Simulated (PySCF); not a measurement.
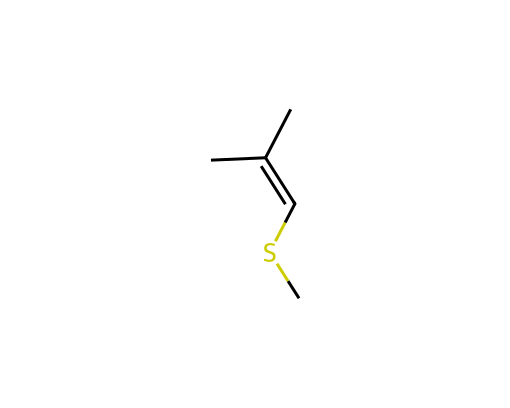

The drawing above gives the connectivity. The geometry was computed by an optimisation with PBE0-D3(BJ)/def2-SVP. No frequency run is at hand to confirm it as a minimum.

Describe the 3D structure.

The molecule is C₅H₁₀S. Its SMILES string is `CSC=C(C)C`. It has no ring. Among its groups: alkene, thioether. The point group is Cs. Coordination: 3 C tetrahedral; 1 S bent; 2 C trigonal planar.

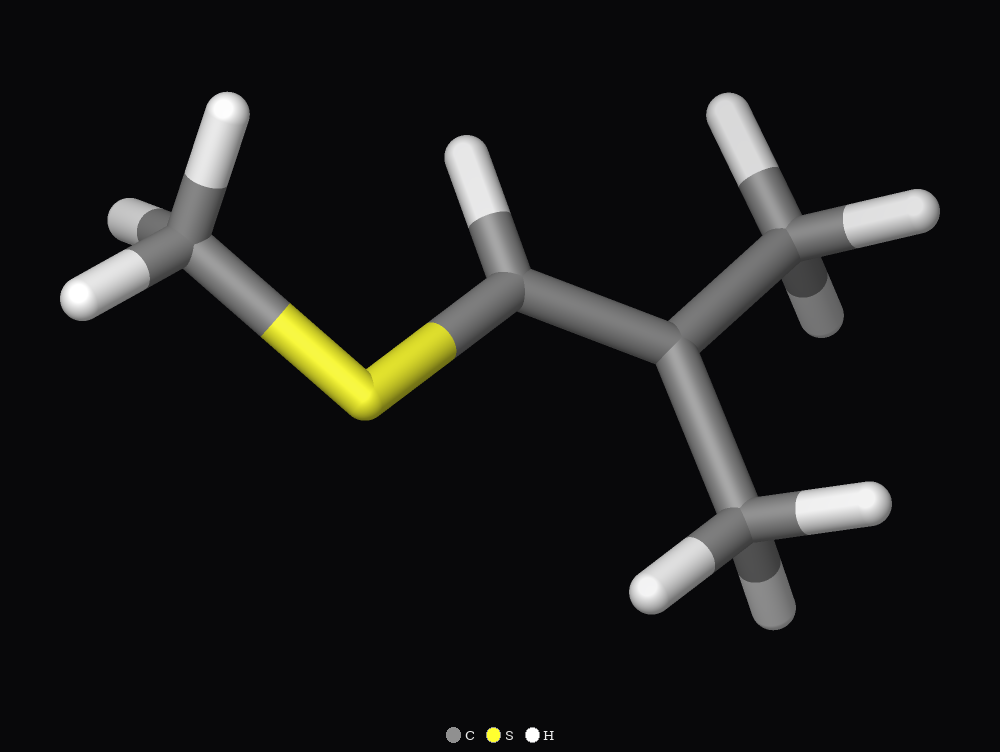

Cost: the PBE0-D3(BJ)/def2-SVP geometry optimisation behind this (16 atoms in its input) needed 29 s of wall time on one thread (processor not recorded).
